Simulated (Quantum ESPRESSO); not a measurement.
# Band gap under strain: honeycomb PbTe monolayer

Runs of a honeycomb PbTe monolayer, by vdW-DF-cx in Quantum ESPRESSO; each point is a run of its own. Spin–orbit coupling is left out, which changes the bands of Pb strongly.

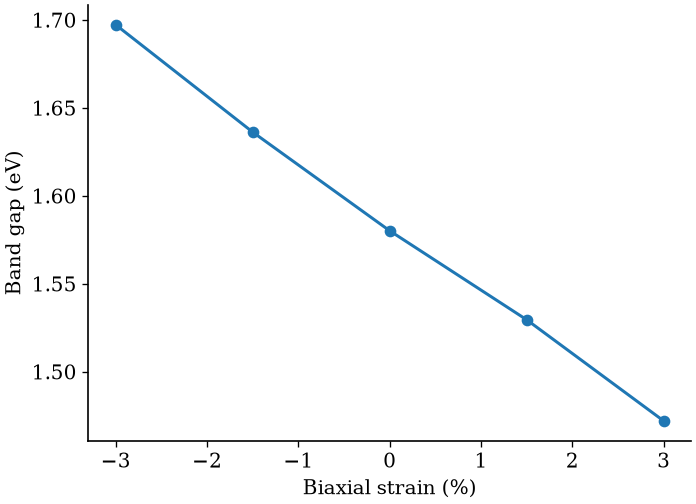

The gap is 1.58 eV in the starting cell, from which the strain counts, 1.70 eV at −3 % and 1.47 eV at +3 %. Among these cells the one at −1.5 % has the lowest energy, so the starting cell isn't quite the equilibrium of this functional. The gaps are taken between the mesh's k-points, so a finer mesh can make them a little smaller.

| Biaxial strain (%) | Band gap (eV) |
| --- | --- |
| −3 | 1.70 |
| −1.5 | 1.64 |
| 0 | 1.58 |
| 1.5 | 1.53 |
| 3 | 1.47 |

Values given without a source come from calculations.

Cost of the run (Quantum ESPRESSO, whole script of 5 runs, vdW-DF-cx, TePb, k-mesh 12×12×1, cutoff 40 Ry): 8.7 min of wall time on 2 MPI ranks of Arm Neoverse V2, shared host.

[This study's Quantum ESPRESSO runs used version 7.5.]
